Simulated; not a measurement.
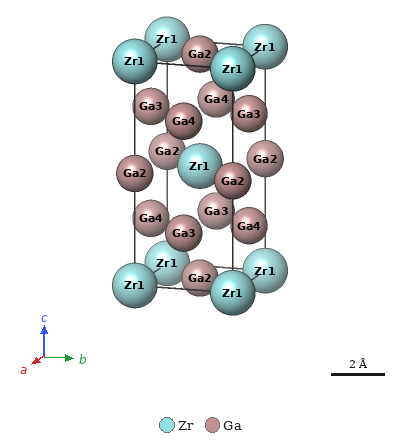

**Figure 1.** The structure as given in the input (spheres-only view of the cell 2 times as large as that of the calculation, set on its symmetry axes, seen slightly off an axis; atoms are numbered from 1 in the order of the input). An atom can appear more than once, as a periodic image.

**ZrGa$_{3}$: single-point calculation**

ZrGa$_{3}$ (I4/mmm, 4 atoms in the cell), computed with DFT r2SCAN, scalar-relativistic, plane waves, PAW, no spin polarisation.

Figures and captions count atoms from 1; the log counts them from 0 in places.

**The input**
```yaml
crystal:
  lattice:
    - [-1.9767695439, 1.9767695439, 4.4031429762]
    - [1.9767695439, -1.9767695439, 4.4031429762]
    - [1.9767695439, 1.9767695439, -4.4031429762]
  atoms:
    - { symbol: Zr, position: [0.0, 0.0, 0.0] }
    - { symbol: Ga, position: [0.5, 0.5, 0.0] }
    - { symbol: Ga, position: [0.75, 0.25, 0.5] }
    - { symbol: Ga, position: [0.25, 0.75, 0.5] }
basis:
  ecutwfc: 500
  ecutrho_ratio: 4
kpoints:
  mp_grid: { grid: [12, 12, 12] }
hamiltonian:
  xc: r2scan
scf:
  occupations: { method: gaussian, width: 0.05 }
output:
  forces: true
  stress: true
  eigenvalues: true
```

Command:
```bash
dft run input.yaml --threads 4 --pin off --max-ram 9216MiB --backend cpu --events-out ev --progress --plain --runs-dir out
```

**The program's output**
```
Engine: dft, aarch64-unknown-linux-gnu
Pseudopotentials: kind: paw
Pseudopotential: Zr, paw, valence charge 12, recommended cutoff 500 eV (meta_gga), Zr.paw
Pseudopotential: Ga, paw, valence charge 13, recommended cutoff 500 eV (meta_gga), Ga.paw
Functional definition: r2SCAN
  parameter k0 = 0.174
  parameter k1 = 0.065
  parameter a1 = 4.9479
  exchange = r2scan_x(k0 = k0, k1 = k1, a1 = a1)
  correlation = r2scan_c
Crystal: 4 atoms, lattice volume = 68.823 Å³
Basis set: ecut = 500 eV, 1737 PW (Γ), exchange–correlation on 160×160×160 points (64 copies of the dense FFT grid, shifted against one another)
Bands: 31, of which v1, the nominal top of the filled ones, is band 26 counted from 1 (25 counted from 0)
Symmetry: 16 space group operations
Space group: I4/mmm (ITA 139), of the structure as read, at distance tolerance 4.1e-5 Å
k-points: 163 of 1728
Non-local potential: Zr, projectors of the file, l = 0: 3, l = 1: 2, l = 2: 2, l = 3: 2
Non-local potential: Ga, projectors of the file, l = 0: 2, l = 1: 2, l = 2: 3, l = 3: 1
PAW form: soft (Blöchl's): semilocal exchange-correlation on the pseudo side does not see the compensation charge
PAW frozen core: Zr, regenerated for the run's functional (the file was generated under x = pbe(κ = 0.804, μ = 0.2195149727645171), c = pbe(β = 0.06672455060314922))
PAW frozen core: Ga, regenerated for the run's functional (the file was generated under x = pbe(κ = 0.804, μ = 0.2195149727645171), c = pbe(β = 0.06672455060314922))
PAW one-centre angular grid: Zr, 590 points (default); XC on 160 Gauss nodes
PAW one-centre angular grid: Ga, 590 points (default); XC on 160 Gauss nodes
Initial density: superposition of atomic densities (neutral atoms: chi_scale 0, normalization atom), corrected by the library's trained network
Initial wavefunctions: pseudopotential atomic-orbital guess
Functional: x = r2scan, c = r2scan; τ floored in thin density (d = 2e-4 eV/Å³)
SCF iter   1: F=—  HF=-15567.771553 eV  |F-HF|=—  |Δ(HF+E_count)|=         —  Δρ=1.16e-2  dr2=9.03e-2  dr2_τ=9.21e-3  ethr=1.77e-3  ⟨swp⟩=5.8  Hψ=20694  notcnv=0
preconditioner: auto → Kerker (q_TF=auto, 2.595 Å⁻¹)  [metal: Δε(μ)=0.049 eV  Ē_g=16.938 eV  σ=0.050 eV  W_gap=0.42  n_scr=14 (ndim 8)  ℏωp=31.3 eV  f_vac=0.000  D(μ)=1.03/eV (n_scr^D=2)]
SCF iter   2: F=—  HF=-15567.814924 eV  |F-HF|=—  |Δ(HF+E_count)|=   4.34e-2  Δρ=4.27e-3  dr2=1.41e-2  dr2_τ=8.60e-4  ethr=1.77e-4  ⟨swp⟩=2.0  Hψ=11124  notcnv=0  defer=196
SCF iter   3: F=—  HF=-15567.813279 eV  |F-HF|=—  |Δ(HF+E_count)|=   1.65e-3  Δρ=2.88e-3  dr2=4.58e-3  dr2_τ=1.85e-4  ethr=2.76e-5  ⟨swp⟩=2.8  Hψ=9334  notcnv=0  defer=196
SCF iter   4: F=—  HF=-15567.813017 eV  |F-HF|=—  |Δ(HF+E_count)|=   2.62e-4  Δρ=5.83e-4  dr2=2.13e-4  dr2_τ=8.84e-6  ethr=8.99e-6  ⟨swp⟩=2.0  Hψ=9521  notcnv=0  defer=196
SCF iter   5: F=—  HF=-15567.813169 eV  |F-HF|=—  |Δ(HF+E_count)|=   1.52e-4  Δρ=2.06e-4  dr2=3.27e-5  dr2_τ=1.95e-7  ethr=4.17e-7  ⟨swp⟩=2.6  Hψ=8782  notcnv=0  defer=196
SCF iter   6: F=—  HF=-15567.813196 eV  |F-HF|=—  |Δ(HF+E_count)|=   2.68e-5  Δρ=7.17e-5  dr2=2.65e-6  dr2_τ=5.31e-8  ethr=6.41e-8  ⟨swp⟩=2.0  Hψ=8863  notcnv=0  defer=196
SCF iter   7: F=—  HF=-15567.813195 eV  |F-HF|=—  |Δ(HF+E_count)|=   1.07e-6  Δρ=3.25e-5  dr2=7.53e-7  dr2_τ=1.03e-8  ethr=5.20e-9  ⟨swp⟩=2.0  Hψ=8354  notcnv=0  defer=196
SCF iter   8: F=—  HF=-15567.813195 eV  |F-HF|=—  |Δ(HF+E_count)|=   1.05e-7  Δρ=1.47e-5  dr2=2.46e-7  dr2_τ=3.80e-9  ethr=1.48e-9  ⟨swp⟩=2.0  Hψ=8338  notcnv=0  defer=196
SCF iter   9: F=-15567.813195 eV  HF=-15567.813195 eV  |F-HF|=1.46e-8  |Δ(HF+E_count)|=   1.59e-7  Δρ=4.27e-6  dr2=1.42e-8  dr2_τ=7.62e-10  ethr=1.96e-10  ⟨swp⟩=8.1  Hψ=20483  notcnv=0
SCF 1 converged in 9 iterations: F = -15567.813195 eV  dr2 = 1.42e-8
  greatest PAW one-centre occupation: 0.994 electrons in one spin orbital (limit 2), on the Ga atom at site 1 (counted from 0), in its partial waves of l = 2
SCF converged after 9 iterations
Free energy (F): -15567.813195 eV
Harris-Foulkes:  -15567.813195 eV  (|F-HF|=1.46e-8)
Internal energy: -15567.811888 eV  (E = F + TS)
E sigma→0 (E₀):  -15567.812542 eV
Entropy (-TS):   -0.001307 eV (-0.327 meV/atom)
Fermi energy:    12.809528 eV
--- Per-component energies (eV) ---
  E_band       = -117.320882
  E_kinetic    = 680.322817
  E_local      = -5643.723126  (includes V_loc(G=0)·N_el)
  E_nonlocal   = 1354.718915
  E_hartree    = 2603.787386
  E_xc         = -345.386170
  E_vxc        = -393.964309  (∫ρ·V_xc dr)
  E_paw        = -8976.245653  (= ΣΔE_a)
  E_vpaw       = -1344.691029  (= ΣTr[D̂ρ^β])
  E_aug_tail   = -0.000128  (compensation charges beyond the density's cutoff)
  E_vtau       = 22.441537  (kinetic-family band-sum trace: ∫τ·v_τ [+ j·A + Jᵃ·Aᵃ] dr)
  E_ewald      = -5239.161978
  E_core_change = -2.123951  (= ΣΔE_core)
  E_smearing   = -0.001307  (= −TS)
  E_closure    = 0.000000  (closes the sum)
  Σ components = -15567.813195   (vs F -15567.813195, Δ=0.00e0)
--- Forces (eV/Å), atoms counted from 1 ---
  atom   1  Zr     0.00000000     0.00000000    -0.00000000
  atom   2  Ga     0.00000000     0.00000000     0.00000000
  atom   3  Ga     0.00000000    -0.00000000     0.00000000
  atom   4  Ga     0.00000000    -0.00000000     0.00000000
  max |Σ_I F_I| component: 2.43e-17 eV/Å
--- Stress (GPa, compression-positive) ---
       -3.097946       0.000000       0.000000
        0.000000      -3.097946       0.000000
        0.000000       0.000000       5.208427
  P = ⅓ Tr σ = -0.3292 GPa (-3.292 kbar)
--- Band table (eV; the first three rows and the last of 163) ---
  k-point 0: bands = ["-37.4885", "-14.8949", "-14.8949", "-14.8468", "-2.5170", "-2.4224", "-2.3914", "-2.3374", "-2.3374", "-2.2993", "-2.2953", "-2.2713", "-2.2713", "-2.2384", "-2.0891", "-2.0847", "-2.0847", "-2.0568", "-1.9309", "1.5567", "8.6372", "10.1530", "11.1623", "11.1623", "11.1636", "12.5144", "14.6219", "14.8582", "14.8582", "17.0850", "17.7721"]
  k-point 1: bands = ["-37.4880", "-14.9026", "-14.9002", "-14.8460", "-2.5013", "-2.4124", "-2.3831", "-2.3392", "-2.3324", "-2.3022", "-2.2949", "-2.2737", "-2.2520", "-2.2307", "-2.0995", "-2.0962", "-2.0810", "-2.0651", "-1.9507", "1.7132", "8.7492", "9.8925", "10.2239", "11.0151", "11.4431", "13.1730", "13.6794", "15.1483", "15.7543", "16.5188", "17.8302"]
  k-point 2: bands = ["-37.4864", "-14.9220", "-14.9144", "-14.8437", "-2.4675", "-2.3837", "-2.3676", "-2.3450", "-2.3121", "-2.3043", "-2.2986", "-2.2621", "-2.2167", "-2.2113", "-2.1273", "-2.1211", "-2.0916", "-2.0877", "-1.9906", "2.1749", "8.9935", "9.0843", "9.5054", "10.7121", "11.7036", "11.8061", "15.3837", "15.7653", "16.0345", "16.2514", "17.1638"]
  k-point 162: bands = ["-37.4882", "-14.8953", "-14.8953", "-14.8629", "-2.4924", "-2.4788", "-2.4676", "-2.4676", "-2.3761", "-2.3188", "-2.3136", "-2.2578", "-2.1204", "-2.1204", "-2.1072", "-2.1072", "-2.0591", "-2.0289", "-1.9309", "3.3641", "4.2201", "9.9735", "11.5875", "11.5875", "12.8538", "14.2515", "14.2515", "14.6921", "16.7799", "17.7856", "18.0538"]
```

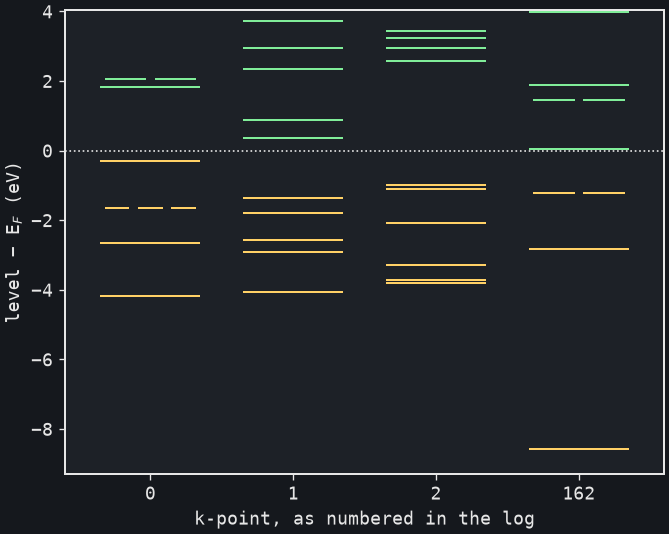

**Figure 2.** Kohn–Sham levels near the Fermi level (dotted) at the few k-points that the log prints; levels within 0.02 eV of each other stand side by side. The system is metallic on the full mesh.

**Results in brief**

```csv
quantity,value
outcome,converged
space group (tolerance 0.01 Å),I4/mmm (139)
electrons treated,51
free energy,−15567.8132 eV
Fermi energy,12.810 eV
gap on the k-point mesh,none (metallic)
pressure,−0.33 GPa
largest force (length of the vector),under 0.001 eV/Å
hardware,"4 threads of Arm Neoverse V1, 24 GiB of memory available, shared host"
wall time,18 s (CPU time 70 s)
peak memory,0.89 GiB
```
